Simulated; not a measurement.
# BGeH$_{6}$NO (SMILES NB[O][GeH3]): what the fields show

Input file:

```
crystal:
  periodic: [false, false, false]
  atoms:
    - {symbol: B, position_ang: [-2.349852, -0.062449, -3.453103]}
    - {symbol: Ge, position_ang: [-0.375367, -0.386719, -1.389945]}
    - {symbol: "N", position_ang: [-2.842086, 1.171332, -2.982510]}
    - {symbol: O, position_ang: [-1.325913, -0.753935, -2.864499]}
    - {symbol: H, position_ang: [-2.475965, 1.678962, -2.185222]}
    - {symbol: H, position_ang: [-3.596855, 1.653541, -3.453365]}
    - {symbol: H, position_ang: [-2.861518, -0.547049, -4.438619]}
    - {symbol: H, position_ang: [0.091620, 1.086132, -1.437023]}
    - {symbol: H, position_ang: [0.817627, -1.352193, -1.423115]}
    - {symbol: H, position_ang: [-1.265257, -0.624300, -0.152330]}
basis:
  gaussian:
    orbitals: def2-TZVPD
hamiltonian:
  xc: {name: PBE0}
output:
  forces: true
  orbitals: {seedname: orbitals}
```

Launched as:

```sh
dft run input.yaml --threads 2 --pin off --max-ram 4350MiB --events-out events.jsonl --progress --plain --runs-dir runs
```

Geometry: B3LYP-D3(BJ)/def2-SVP.

Computed with isolated molecule in a Gaussian basis; Kohn-Sham density functional theory, functional PBE0.

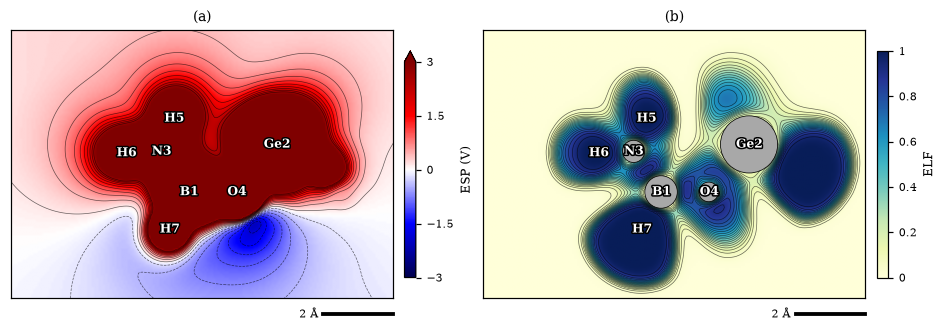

Figure 1. (a) molecular electrostatic potential; (b) electron localisation function on the plane of atoms H5, N3 and H6. Grey discs cover the atomic cores in the ELF map.

Question: Describe what can be read from this map.

Answer: The plane passes through B, Ge, N, O and H nuclei.
B–O (1.37 Å): the ELF peaks at about 0.90 between the atoms (a short, strongly polar bond).
B–N (1.41 Å): the ELF peaks at about 0.95 between the atoms (a short, strongly polar bond).
Ge–O (1.79 Å): the ELF peaks at about 0.85 in the valence shell of O, 0.6 Å from its nucleus, and is about 0.35 at the midpoint.
N–H (1.01 Å): the ELF climbs to about 1 towards the hydrogen, as it does in any bond to H; a covalent bond by its length.
B–H (1.21 Å): the ELF climbs to about 1 towards the hydrogen: an ordinary covalent bond to hydrogen.
The ELF also peaks beside O4, away from the bonds: lone-pair regions.
In this plane, outside the dense part of the molecule, the potential is most negative (−2.0 V) near O4.

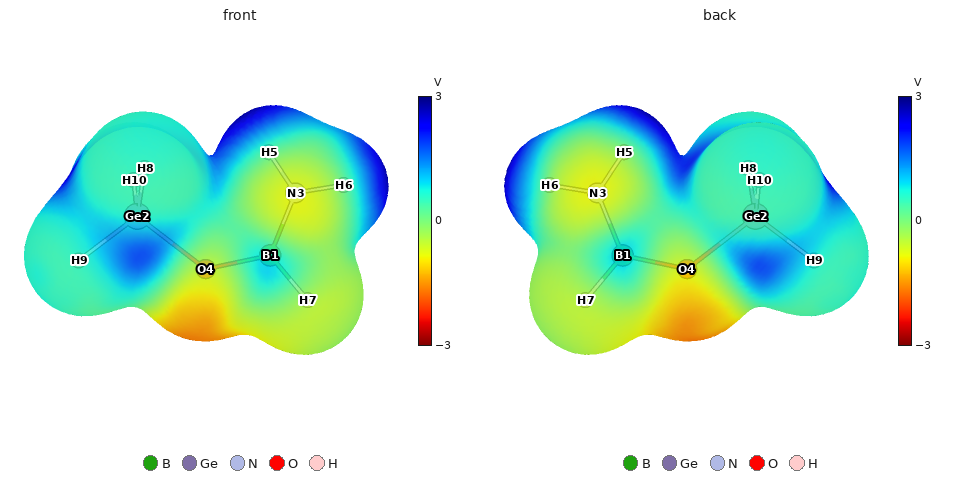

Figure 2. The electrostatic potential painted on the density surface at 0.004 e/bohr³, seen from the front and from behind; the colour scale runs from red (negative) to blue (positive).

Question: Describe the electrostatic potential map.

Answer: The most negative region (about −1.6 V) lies over O4, the most positive (about +2.7 V) over H5 and H6. O4 is a likely acceptor of a hydrogen bond.

Question: What dipole moment does the calculation give?

Answer: Its dipole moment is 2.33 D.

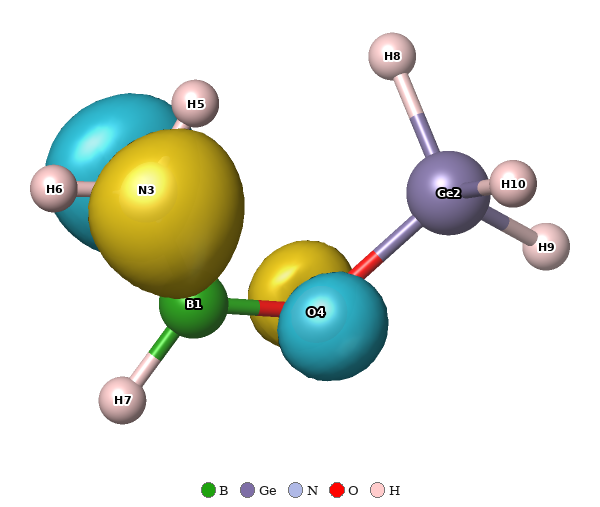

Figure 3. The HOMO at ±0.2 Å⁻³ᐟ² (yellow and cyan are the two phases), seen at an oblique angle.

Question: Where does this orbital lie, and at what energy?

Answer: Its weight (Hirshfeld) is mainly on N3 (about 55 %), O4 (about 20 %) and B1 (about 10 %). Its energy is −7.86 eV.

Timing: the run behind this (10 atoms in its input) took 23 s of wall time on 2 threads of Intel Xeon at 2.5 GHz (Skylake/Cascade Lake). The host was shared, and the program was a development build.
